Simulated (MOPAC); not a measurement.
**CH6Se2Si (SMILES C[Se][Se][SiH3]): PM3**

Wanted: a structure relaxation of CH6Se2Si. 

The calculation is run with MOPAC 23.2.5.

4 further runs of the same task are left out: 1 that didn't finish, 3 set aside as unsound or not needed.

**1. The structure to begin with**

CH6Se2Si has 10 atoms, charge 0, and is taken as a singlet. As SMILES, `C[Se][Se][SiH3]`. All atoms were displaced at random from a relaxed shape. The run starts from this shape.

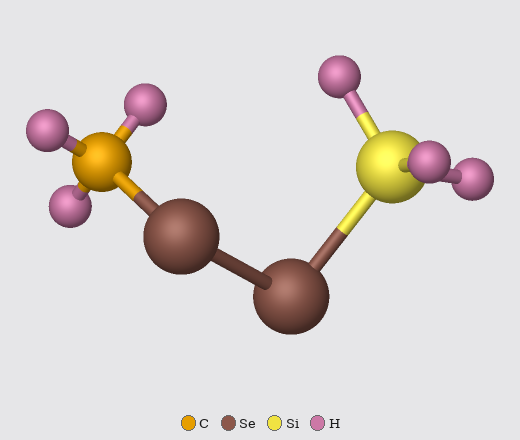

The structure, seen from a chosen angle (carbon amber, selenium brown, silicon yellow, hydrogen pink).

**2. A geometry optimisation at PM3**

Contents of run.mop:

```
pm3 cycles=300 gnorm=0.02 gradients disp precise aux(precision=6) t=10m threads=1
job CH6Se2Si

C     -0.737822     1.827345     0.468548
Se    -1.447703     0.101035     0.989894
Se    -1.171508    -1.028494    -1.054843
Si     0.953522    -1.739321    -0.476286
H      0.320413     1.712658     0.207754
H     -1.298739     2.248131    -0.342624
H     -0.824564     2.437444     1.369330
H      1.504186    -2.462099    -1.673242
H      1.813702    -0.547843    -0.195241
H      0.921826    -2.619630     0.707214
```

On the command line:

```
$ mopac run.mop
```

run.out:

```text
MOPAC v23.2.5
PM3 CALCULATION RESULTS

 *  PM3        - The PM3 Hamiltonian to be used
 *  PRECISE    - TIGHTER CRITERIA TO BE USED
 *  THREADS=1  - MULTI-THREADING NOT USED
 *  CYCLES=    - DO A MAXIMUM OF 300 STEPS
 *  GNORM      - EXIT WHEN GRADIENT NORM DROPS BELOW 0.020
 *  AUX        - OUTPUT AUXILIARY INFORMATION
 *  GRADIENTS  - ALL GRADIENTS TO BE PRINTED
 *  DISP       - PRINT DISPERSION AND HYDROGEN BOND ENERGIES
pm3 cycles=300 gnorm=0.02 gradients disp precise aux(precision=6) t=10m threads=1
 job CH6Se2Si

   ATOM   CHEMICAL          X               Y               Z
  NUMBER   SYMBOL      (ANGSTROMS)     (ANGSTROMS)     (ANGSTROMS)

     1       C         -0.73782200  *   1.82734500  *   0.46854800  *
     2      Se         -1.44770300  *   0.10103500  *   0.98989400  *
     3      Se         -1.17150800  *  -1.02849400  *  -1.05484300  *
     4      Si          0.95352200  *  -1.73932100  *  -0.47628600  *
     5       H          0.32041300  *   1.71265800  *   0.20775400  *
     6       H         -1.29873900  *   2.24813100  *  -0.34262400  *
     7       H         -0.82456400  *   2.43744400  *   1.36933000  *
     8       H          1.50418600  *  -2.46209900  *  -1.67324200  *
     9       H          1.81370200  *  -0.54784300  *  -0.19524100  *
    10       H          0.92182600  *  -2.61963000  *   0.70721400  *

          CARTESIAN COORDINATES

    NO.       ATOM           X           Y           Z

     1         C         -0.7378      1.8273      0.4685
     2        Se         -1.4477      0.1010      0.9899
     3        Se         -1.1715     -1.0285     -1.0548
     4        Si          0.9535     -1.7393     -0.4763
     5         H          0.3204      1.7127      0.2078
     6         H         -1.2987      2.2481     -0.3426
     7         H         -0.8246      2.4374      1.3693
     8         H          1.5042     -2.4621     -1.6732
     9         H          1.8137     -0.5478     -0.1952
    10         H          0.9218     -2.6196      0.7072

           Empirical Formula: C H6 Se2 Si  =    10 atoms

      MOLECULAR POINT GROUP   :   C1

      RHF CALCULATION, NO. OF DOUBLY OCCUPIED LEVELS = 13

          Geometry optimization using EF

          DIAGONAL MATRIX USED AS START HESSIAN

 CYCLE:     1 TIME:   0.000 TIME LEFT: 10.00M  GRAD.:    38.702 HEAT: -7.253888
 CYCLE:     2 TIME:   0.008 TIME LEFT: 10.00M  GRAD.:    34.231 HEAT: -7.774115
 CYCLE:     3 TIME:   0.008 TIME LEFT: 10.00M  GRAD.:    39.818 HEAT: -7.840281
 CYCLE:     4 TIME:   0.000 TIME LEFT: 10.00M  GRAD.:    14.063 HEAT: -8.334677
 CYCLE:     5 TIME:   0.008 TIME LEFT: 10.00M  GRAD.:     5.542 HEAT: -8.435218
 CYCLE:     6 TIME:   0.000 TIME LEFT: 10.00M  GRAD.:     4.189 HEAT: -8.461300
 CYCLE:     7 TIME:   0.008 TIME LEFT: 10.00M  GRAD.:     3.342 HEAT: -8.487313
 CYCLE:     8 TIME:   0.000 TIME LEFT: 10.00M  GRAD.:     2.747 HEAT: -8.505249
 CYCLE:     9 TIME:   0.000 TIME LEFT: 10.00M  GRAD.:     3.034 HEAT: -8.519732
 CYCLE:    10 TIME:   0.008 TIME LEFT: 10.00M  GRAD.:     2.753 HEAT: -8.530739
 CYCLE:    11 TIME:   0.000 TIME LEFT: 10.00M  GRAD.:     2.888 HEAT: -8.547361
 CYCLE:    12 TIME:   0.000 TIME LEFT: 10.00M  GRAD.:     2.944 HEAT: -8.574253
 CYCLE:    13 TIME:   0.008 TIME LEFT: 10.00M  GRAD.:     1.924 HEAT: -8.584923
 CYCLE:    14 TIME:   0.000 TIME LEFT: 10.00M  GRAD.:     1.283 HEAT: -8.589895
 CYCLE:    15 TIME:   0.000 TIME LEFT: 10.00M  GRAD.:     1.223 HEAT: -8.592602
 CYCLE:    16 TIME:   0.000 TIME LEFT: 10.00M  GRAD.:     1.426 HEAT: -8.596810
 CYCLE:    17 TIME:   0.008 TIME LEFT: 10.00M  GRAD.:     1.749 HEAT: -8.602843
 CYCLE:    18 TIME:   0.000 TIME LEFT: 10.00M  GRAD.:     2.131 HEAT: -8.611451
 CYCLE:    19 TIME:   0.008 TIME LEFT: 10.00M  GRAD.:     2.802 HEAT: -8.626063
 CYCLE:    20 TIME:   0.000 TIME LEFT: 10.00M  GRAD.:     2.782 HEAT: -8.638267
 CYCLE:    21 TIME:   0.000 TIME LEFT: 10.00M  GRAD.:     2.807 HEAT: -8.667638
 CYCLE:    22 TIME:   0.008 TIME LEFT: 10.00M  GRAD.:     2.160 HEAT: -8.677141
 CYCLE:    23 TIME:   0.000 TIME LEFT: 10.00M  GRAD.:     2.229 HEAT: -8.693990
 CYCLE:    24 TIME:   0.000 TIME LEFT: 10.00M  GRAD.:     1.680 HEAT: -8.699386
 CYCLE:    25 TIME:   0.008 TIME LEFT: 10.00M  GRAD.:     1.607 HEAT: -8.708707
 CYCLE:    26 TIME:   0.000 TIME LEFT: 10.00M  GRAD.:     1.434 HEAT: -8.712418
 CYCLE:    27 TIME:   0.000 TIME LEFT: 10.00M  GRAD.:     1.694 HEAT: -8.725953
 CYCLE:    28 TIME:   0.008 TIME LEFT: 10.00M  GRAD.:     1.315 HEAT: -8.731294
 CYCLE:    29 TIME:   0.000 TIME LEFT: 10.00M  GRAD.:     1.055 HEAT: -8.737788
 CYCLE:    30 TIME:   0.000 TIME LEFT: 10.00M  GRAD.:     0.695 HEAT: -8.739740
 CYCLE:    31 TIME:   0.008 TIME LEFT: 10.00M  GRAD.:     0.639 HEAT: -8.740476
 CYCLE:    32 TIME:   0.000 TIME LEFT: 10.00M  GRAD.:     0.868 HEAT: -8.743263
 CYCLE:    33 TIME:   0.000 TIME LEFT: 10.00M  GRAD.:     0.757 HEAT: -8.744541
 CYCLE:    34 TIME:   0.000 TIME LEFT: 10.00M  GRAD.:     0.803 HEAT: -8.746460
 CYCLE:    35 TIME:   0.008 TIME LEFT: 10.00M  GRAD.:     0.654 HEAT: -8.747289
 CYCLE:    36 TIME:   0.000 TIME LEFT: 10.00M  GRAD.:     0.533 HEAT: -8.748869
 CYCLE:    37 TIME:   0.008 TIME LEFT: 10.00M  GRAD.:     0.503 HEAT: -8.749446
 CYCLE:    38 TIME:   0.000 TIME LEFT: 10.00M  GRAD.:     0.601 HEAT: -8.750240
 CYCLE:    39 TIME:   0.000 TIME LEFT: 10.00M  GRAD.:     0.517 HEAT: -8.750700
 CYCLE:    40 TIME:   0.008 TIME LEFT: 10.00M  GRAD.:     0.432 HEAT: -8.751854
 CYCLE:    41 TIME:   0.000 TIME LEFT: 10.00M  GRAD.:     0.461 HEAT: -8.752509
 CYCLE:    42 TIME:   0.000 TIME LEFT: 10.00M  GRAD.:     0.812 HEAT: -8.754049
 CYCLE:    43 TIME:   0.000 TIME LEFT: 10.00M  GRAD.:     0.747 HEAT: -8.754763
 CYCLE:    44 TIME:   0.008 TIME LEFT: 10.00M  GRAD.:     1.012 HEAT: -8.761599
 CYCLE:    45 TIME:   0.000 TIME LEFT: 10.00M  GRAD.:     1.095 HEAT: -8.765428
 CYCLE:    46 TIME:   0.008 TIME LEFT: 10.00M  GRAD.:     2.741 HEAT: -8.786381
 CYCLE:    47 TIME:   0.000 TIME LEFT: 10.00M  GRAD.:     3.141 HEAT: -8.798014
 CYCLE:    48 TIME:   0.000 TIME LEFT: 10.00M  GRAD.:     1.846 HEAT: -8.829374
 CYCLE:    49 TIME:   0.008 TIME LEFT: 10.00M  GRAD.:     1.839 HEAT: -8.836045
 CYCLE:    50 TIME:   0.000 TIME LEFT: 10.00M  GRAD.:     1.934 HEAT: -8.834578
 CYCLE:    51 TIME:   0.000 TIME LEFT: 10.00M  GRAD.:     0.296 HEAT: -8.838597
 CYCLE:    52 TIME:   0.008 TIME LEFT: 10.00M  GRAD.:     0.229 HEAT: -8.838784
 CYCLE:    53 TIME:   0.000 TIME LEFT: 10.00M  GRAD.:     0.238 HEAT: -8.838943
 CYCLE:    54 TIME:   0.008 TIME LEFT: 10.00M  GRAD.:     0.119 HEAT: -8.839001
 CYCLE:    55 TIME:   0.000 TIME LEFT: 10.00M  GRAD.:     0.143 HEAT: -8.839053
 CYCLE:    56 TIME:   0.000 TIME LEFT: 10.00M  GRAD.:     0.165 HEAT: -8.839099
 CYCLE:    57 TIME:   0.008 TIME LEFT: 10.00M  GRAD.:     0.166 HEAT: -8.839158
 CYCLE:    58 TIME:   0.000 TIME LEFT: 10.00M  GRAD.:     0.159 HEAT: -8.839225
 CYCLE:    59 TIME:   0.000 TIME LEFT: 10.00M  GRAD.:     0.236 HEAT: -8.839472
 CYCLE:    60 TIME:   0.008 TIME LEFT: 10.00M  GRAD.:     0.641 HEAT: -8.840223
 CYCLE:    61 TIME:   0.000 TIME LEFT: 10.00M  GRAD.:     0.813 HEAT: -8.841339
 CYCLE:    62 TIME:   0.000 TIME LEFT: 10.00M  GRAD.:     1.591 HEAT: -8.843661
 CYCLE:    63 TIME:   0.008 TIME LEFT: 10.00M  GRAD.:     0.473 HEAT: -8.845911
 CYCLE:    64 TIME:   0.000 TIME LEFT: 10.00M  GRAD.:     0.254 HEAT: -8.846625
 CYCLE:    65 TIME:   0.000 TIME LEFT: 10.00M  GRAD.:     0.263 HEAT: -8.846844
 CYCLE:    66 TIME:   0.008 TIME LEFT: 10.00M  GRAD.:     0.152 HEAT: -8.846915
 CYCLE:    67 TIME:   0.000 TIME LEFT: 10.00M  GRAD.:     0.113 HEAT: -8.846915
 CYCLE:    68 TIME:   0.008 TIME LEFT: 10.00M  GRAD.:     0.033 HEAT: -8.846944
 CYCLE:    69 TIME:   0.000 TIME LEFT: 10.00M  GRAD.:     0.047 HEAT: -8.846945
 CYCLE:    70 TIME:   0.000 TIME LEFT: 10.00M  GRAD.:     0.031 HEAT: -8.846948
 CYCLE:    71 TIME:   0.008 TIME LEFT: 10.00M  GRAD.:     0.103 HEAT: -8.846935
 CYCLE:    72 TIME:   0.000 TIME LEFT: 10.00M  GRAD.:     0.027 HEAT: -8.846950
 CYCLE:    73 TIME:   0.000 TIME LEFT: 10.00M  GRAD.:     0.021 HEAT: -8.846951
 CYCLE:    74 TIME:   0.000 TIME LEFT: 10.00M  GRAD.:     0.024 HEAT: -8.846951
 CYCLE:    75 TIME:   0.008 TIME LEFT: 10.00M  GRAD.:     0.026 HEAT: -8.846953
 CYCLE:    76 TIME:   0.000 TIME LEFT: 10.00M  GRAD.:     0.031 HEAT: -8.846958
 CYCLE:    77 TIME:   0.000 TIME LEFT: 10.00M  GRAD.:     0.074 HEAT: -8.846953
 CYCLE:    78 TIME:   0.000 TIME LEFT: 10.00M  GRAD.:     0.057 HEAT: -8.846996
 CYCLE:    79 TIME:   0.008 TIME LEFT: 10.00M  GRAD.:     1.128 HEAT: -8.839681
 CYCLE:    80 TIME:   0.000 TIME LEFT: 10.00M  GRAD.:     0.120 HEAT: -8.846696
 CYCLE:    81 TIME:   0.000 TIME LEFT: 10.00M  GRAD.:     0.088 HEAT: -8.847087
 CYCLE:    82 TIME:   0.000 TIME LEFT: 10.00M  GRAD.:     0.104 HEAT: -8.847145
 CYCLE:    83 TIME:   0.008 TIME LEFT: 10.00M  GRAD.:     0.123 HEAT: -8.847133
 CYCLE:    84 TIME:   0.000 TIME LEFT: 10.00M  GRAD.:     0.071 HEAT: -8.847214
 CYCLE:    85 TIME:   0.000 TIME LEFT: 10.00M  GRAD.:     0.092 HEAT: -8.847144
 CYCLE:    86 TIME:   0.008 TIME LEFT: 10.00M  GRAD.:     0.041 HEAT: -8.847288
 CYCLE:    87 TIME:   0.000 TIME LEFT: 10.00M  GRAD.:     0.095 HEAT: -8.847314
 CYCLE:    88 TIME:   0.000 TIME LEFT: 10.00M  GRAD.:     0.131 HEAT: -8.847345
 CYCLE:    89 TIME:   0.000 TIME LEFT: 10.00M  GRAD.:     0.248 HEAT: -8.847334
 CYCLE:    90 TIME:   0.008 TIME LEFT: 10.00M  GRAD.:     0.222 HEAT: -8.847344
 CYCLE:    91 TIME:   0.000 TIME LEFT: 10.00M  GRAD.:     0.044 HEAT: -8.847378
 CYCLE:    92 TIME:   0.000 TIME LEFT: 10.00M  GRAD.:     0.390 HEAT: -8.847333
 CYCLE:    93 TIME:   0.000 TIME LEFT: 10.00M  GRAD.:     0.135 HEAT: -8.847431
 CYCLE:    94 TIME:   0.008 TIME LEFT: 10.00M  GRAD.:     0.699 HEAT: -8.846838
 CYCLE:    95 TIME:   0.000 TIME LEFT: 10.00M  GRAD.:     0.097 HEAT: -8.847446
 CYCLE:    96 TIME:   0.000 TIME LEFT: 10.00M  GRAD.:     0.073 HEAT: -8.847450
 CYCLE:    97 TIME:   0.008 TIME LEFT: 10.00M  GRAD.:     0.095 HEAT: -8.847468
 CYCLE:    98 TIME:   0.000 TIME LEFT: 10.00M  GRAD.:     0.161 HEAT: -8.847480
 CYCLE:    99 TIME:   0.000 TIME LEFT: 10.00M  GRAD.:     0.117 HEAT: -8.847488
 CYCLE:   100 TIME:   0.000 TIME LEFT: 10.00M  GRAD.:     0.056 HEAT: -8.847504
 CYCLE:   101 TIME:   0.008 TIME LEFT: 10.00M  GRAD.:     0.609 HEAT: -8.847083
 CYCLE:   102 TIME:   0.000 TIME LEFT: 10.00M  GRAD.:     0.164 HEAT: -8.847502
 CYCLE:   103 TIME:   0.000 TIME LEFT: 10.00M  GRAD.:     0.120 HEAT: -8.847504
 CYCLE:   104 TIME:   0.008 TIME LEFT: 10.00M  GRAD.:     0.296 HEAT: -8.847383
 CYCLE:   105 TIME:   0.000 TIME LEFT: 10.00M  GRAD.:     0.037 HEAT: -8.847481
 CYCLE:   106 TIME:   0.000 TIME LEFT: 10.00M  GRAD.:     0.058 HEAT: -8.847485
 CYCLE:   107 TIME:   0.008 TIME LEFT: 10.00M  GRAD.:     0.076 HEAT: -8.847487
 CYCLE:   108 TIME:   0.000 TIME LEFT: 10.00M  GRAD.:     0.043 HEAT: -8.847486
 CYCLE:   109 TIME:   0.008 TIME LEFT: 10.00M  GRAD.:     0.058 HEAT: -8.847490
 CYCLE:   110 TIME:   0.000 TIME LEFT: 10.00M  GRAD.:     0.019 HEAT: -8.847489

     GRADIENT =  0.01902 IS LESS THAN CUTOFF =  0.02000

 -------------------------------------------------------------------------------
 pm3 cycles=300 gnorm=0.02 gradients disp precise aux(precision=6) t=10m threads=1
 job CH6Se2Si

     GEOMETRY OPTIMISED USING EIGENVECTOR FOLLOWING (EF).
     SCF FIELD WAS ACHIEVED

                              PM3 CALCULATION

          FINAL HEAT OF FORMATION =         -8.84749 KCAL/MOL =     -37.01789 KJ/MOL

          TOTAL ENERGY            =     -15537.44885 KCAL/MOL = ELECTRONIC ENERGY + CORE-CORE REPULSION
          ENERGY OF ATOMS         =      15528.60136 KCAL/MOL
                              SUM =         -8.84749 KCAL/MOL
          DISPERSION ENERGY       =          0.00000 KCAL/MOL
                              SUM =         -8.84749 KCAL/MOL = FINAL HEAT OF FORMATION

          TOTAL ENERGY            =       -673.76755 EV
          ELECTRONIC ENERGY       =      -1918.07405 EV
          CORE-CORE REPULSION     =       1244.30650 EV
          COSMO AREA              =        155.12 SQUARE ANGSTROMS
          COSMO VOLUME            =        154.78 CUBIC ANGSTROMS

          GRADIENT NORM           =          0.01902          =       0.00602 PER ATOM
          IONIZATION POTENTIAL    =          9.148576 EV
          HOMO LUMO ENERGIES (EV) =         -9.149 -3.241
          NO. OF FILLED LEVELS    =         13
          MOLECULAR WEIGHT        =        204.0639         POINT GROUP:  C1

          MOLECULAR DIMENSIONS (Angstroms)

            Atom       Atom       Distance
            H     8    H     7     6.68969
            H     6    H    10     3.57746
           Se     3    H     9     2.90117

          SCF CALCULATIONS        =        115

          WALL-CLOCK TIME         =      0.305 SECONDS
          COMPUTATION TIME        =      0.190 SECONDS

       FINAL  POINT  AND  DERIVATIVES

   PARAMETER     ATOM    TYPE            VALUE        GRADIENT
      1          1  C    CARTESIAN X    -0.912719      0.005355  KCAL/ANGSTROM
      2          1  C    CARTESIAN Y     1.958813     -0.001163  KCAL/ANGSTROM
      3          1  C    CARTESIAN Z     0.510076     -0.008421  KCAL/ANGSTROM
      4          2 Se    CARTESIAN X    -1.492412     -0.002049  KCAL/ANGSTROM
      5          2 Se    CARTESIAN Y     0.172510      0.003626  KCAL/ANGSTROM
      6          2 Se    CARTESIAN Z     1.016985     -0.002031  KCAL/ANGSTROM
      7          3 Se    CARTESIAN X    -1.075734     -0.001763  KCAL/ANGSTROM
      8          3 Se    CARTESIAN Y    -0.974329      0.000317  KCAL/ANGSTROM
      9          3 Se    CARTESIAN Z    -1.005952      0.002994  KCAL/ANGSTROM
     10          4 Si    CARTESIAN X     1.064695      0.003611  KCAL/ANGSTROM
     11          4 Si    CARTESIAN Y    -1.964250     -0.001519  KCAL/ANGSTROM
     12          4 Si    CARTESIAN Z    -0.567839      0.001828  KCAL/ANGSTROM
     13          5  H    CARTESIAN X     0.164133     -0.008003  KCAL/ANGSTROM
     14          5  H    CARTESIAN Y     1.992038     -0.000489  KCAL/ANGSTROM
     15          5  H    CARTESIAN Z     0.345151     -0.001544  KCAL/ANGSTROM
     16          6  H    CARTESIAN X    -1.425495      0.003522  KCAL/ANGSTROM
     17          6  H    CARTESIAN Y     2.301236     -0.000901  KCAL/ANGSTROM
     18          6  H    CARTESIAN Z    -0.388918      0.010598  KCAL/ANGSTROM
     19          7  H    CARTESIAN X    -1.174030     -0.000641  KCAL/ANGSTROM
     20          7  H    CARTESIAN Y     2.610428     -0.000043  KCAL/ANGSTROM
     21          7  H    CARTESIAN Z     1.348360     -0.001254  KCAL/ANGSTROM
     22          8  H    CARTESIAN X     1.360754      0.001546  KCAL/ANGSTROM
     23          8  H    CARTESIAN Y    -2.707083     -0.000464  KCAL/ANGSTROM
     24          8  H    CARTESIAN Z    -1.821947     -0.002225  KCAL/ANGSTROM
     25          9  H    CARTESIAN X     2.086567     -0.001415  KCAL/ANGSTROM
     26          9  H    CARTESIAN Y    -0.909643     -0.000124  KCAL/ANGSTROM
     27          9  H    CARTESIAN Z    -0.330651      0.001470  KCAL/ANGSTROM
     28         10  H    CARTESIAN X     0.989816     -0.000163  KCAL/ANGSTROM
     29         10  H    CARTESIAN Y    -2.896848      0.000760  KCAL/ANGSTROM
     30         10  H    CARTESIAN Z     0.588608     -0.001416  KCAL/ANGSTROM

   ATOM   CHEMICAL          X               Y               Z
  NUMBER   SYMBOL      (ANGSTROMS)     (ANGSTROMS)     (ANGSTROMS)

     1       C         -0.91271930  *   1.95881279  *   0.51007597  *
     2      Se         -1.49241166  *   0.17250977  *   1.01698458  *
     3      Se         -1.07573394  *  -0.97432936  *  -1.00595208  *
     4      Si          1.06469500  *  -1.96424956  *  -0.56783909  *
     5       H          0.16413284  *   1.99203758  *   0.34515138  *
     6       H         -1.42549459  *   2.30123624  *  -0.38891757  *
     7       H         -1.17403002  *   2.61042754  *   1.34836005  *
     8       H          1.36075371  *  -2.70708286  *  -1.82194714  *
     9       H          2.08656678  *  -0.90964262  *  -0.33065077  *
    10       H          0.98981610  *  -2.89684800  *   0.58860828  *

                             CARTESIAN COORDINATES

   1    C       -0.912719304     1.958812787     0.510075968
   2   Se       -1.492411659     0.172509771     1.016984580
   3   Se       -1.075733938    -0.974329356    -1.005952077
   4   Si        1.064695001    -1.964249559    -0.567839087
   5    H        0.164132841     1.992037576     0.345151383
   6    H       -1.425494589     2.301236239    -0.388917566
   7    H       -1.174030021     2.610427539     1.348360046
   8    H        1.360753712    -2.707082856    -1.821947140
   9    H        2.086566776    -0.909642617    -0.330650770
  10    H        0.989816105    -2.896847999     0.588608276

           Empirical Formula: C H6 Se2 Si  =    10 atoms

      MOLECULAR POINT GROUP   :   C1

                  EIGENVALUES
 -30.03656 -19.01425 -17.24094 -16.01712 -14.94271 -14.89399 -13.40992 -12.78106
 -12.22569 -11.83300 -10.68726  -9.47194  -9.14858  -3.24073  -2.27551  -0.60610
   0.49946   1.63032   1.67720   3.58421   3.71477   3.77801

              NET ATOMIC CHARGES AND DIPOLE CONTRIBUTIONS

  ATOM NO.   TYPE          CHARGE      No. of ELECS.   s-Pop       p-Pop
    1          C          -0.225713        4.2257     1.16299     3.06272
    2         Se          -0.034224        6.0342     1.91245     4.12178
    3         Se          -0.162267        6.1623     1.92921     4.23306
    4         Si           0.434420        3.5656     0.96549     2.60009
    5          H           0.081966        0.9180     0.91803
    6          H           0.089359        0.9106     0.91064
    7          H           0.089849        0.9102     0.91015
    8          H          -0.090614        1.0906     1.09061
    9          H          -0.095140        1.0951     1.09514
   10          H          -0.087638        1.0876     1.08764
 DIPOLE           X         Y         Z       TOTAL
 POINT-CHG.     1.279     0.221     0.126     1.304
 HYBRID         1.014     0.628    -0.138     1.200
 SUM            2.292     0.848    -0.012     2.444

          ATOMIC ORBITAL ELECTRON POPULATIONS

     Atom    s        px        py        pz
    1  C   1.16299   1.05566   0.95003   1.05703
    2 Se   1.91245   1.83391   1.08662   1.20125
    3 Se   1.92921   1.37839   1.66471   1.18995
    4 Si   0.96549   0.82175   0.88105   0.89728
    5  H   0.91803
    6  H   0.91064
    7  H   0.91015
    8  H   1.09061
    9  H   1.09514
   10  H   1.08764

 *                    *
 * JOB ENDED NORMALLY *
 *                    *

 TOTAL JOB TIME:             0.30 SECONDS

 == MOPAC DONE ==
```

Wall time 0.32 s (1 thread of Arm Neoverse V2, shared host).

Step by step:

```tsv
step	energy from the first frame kept (eV)	largest force (eV/Å)
0	0.0000	0.9554
5	-0.0524	0.1053
10	-0.0561	0.0747
15	-0.0582	0.0237
20	-0.0613	0.0591
25	-0.0632	0.0348
30	-0.0645	0.0217
35	-0.0648	0.0131
40	-0.0650	0.0109
45	-0.0665	0.0591
50	-0.0687	0.0072
55	-0.0687	0.0032
60	-0.0688	0.0185
65	-0.0691	0.0036
70	-0.0691	0.0023
75	-0.0691	0.0006
80	-0.0691	0.0019
85	-0.0691	0.0008
90	-0.0691	0.0013
95	-0.0691	0.0019
100	-0.0691	0.0177
105	-0.0691	0.0017
109	-0.0691	0.0005
```

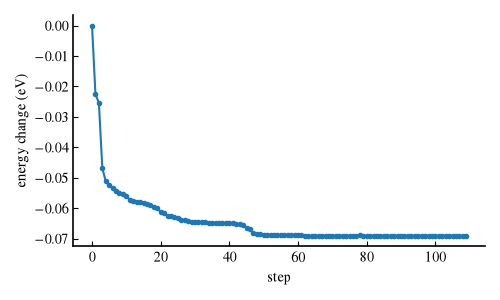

Energy along the run.

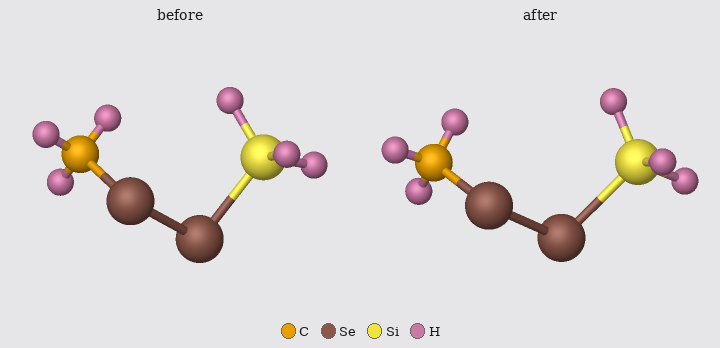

Before and after, at one scale.

After the run. Bond lengths: C1–Se2 1.945 Å, Se2–Se3 2.362 Å, Se3–Si4 2.399 Å, C1–H5 1.090 Å, C1–H6 1.090 Å, C1–H7 1.093 Å, Si4–H8 1.487 Å, Si4–H9 1.488 Å, Si4–H10 1.488 Å. Some angles: C1–Se2–Se3 99.8°, Se2–Se3–Si4 101.6°, Se2–C1–H5 111.2°, Se2–C1–H6 111.3°, Se2–C1–H7 106.0°, Se3–Si4–H8 103.3°, Se3–Si4–H9 110.5°, Se3–Si4–H10 110.8°, H5–C1–H6 109.3°, H5–C1–H7 109.5°.

**3. Summary of results**

At PM3:

| quantity | value |
| --- | --- |
| total energy at the end | -24.76050 Eh |
| dipole moment | 2.44 D |
| HOMO energy | -9.15 eV |
| LUMO energy | -3.24 eV |
| HOMO–LUMO gap | 5.91 eV |
| heat of formation | -8.8 kcal/mol |

In words: At the final geometry: Bond lengths: C1–Se2 1.945 Å, Se2–Se3 2.362 Å, Se3–Si4 2.399 Å, C1–H5 1.090 Å, C1–H6 1.090 Å, C1–H7 1.093 Å, Si4–H8 1.487 Å, Si4–H9 1.488 Å, Si4–H10 1.488 Å. Some angles: C1–Se2–Se3 99.8°, Se2–Se3–Si4 101.6°, Se2–C1–H5 111.2°, Se2–C1–H6 111.3°, Se2–C1–H7 106.0°, Se3–Si4–H8 103.3°, Se3–Si4–H9 110.5°, Se3–Si4–H10 110.8°, H5–C1–H6 109.3°, H5–C1–H7 109.5°. The optimisation took 109 steps and changed the energy by -0.069 eV.
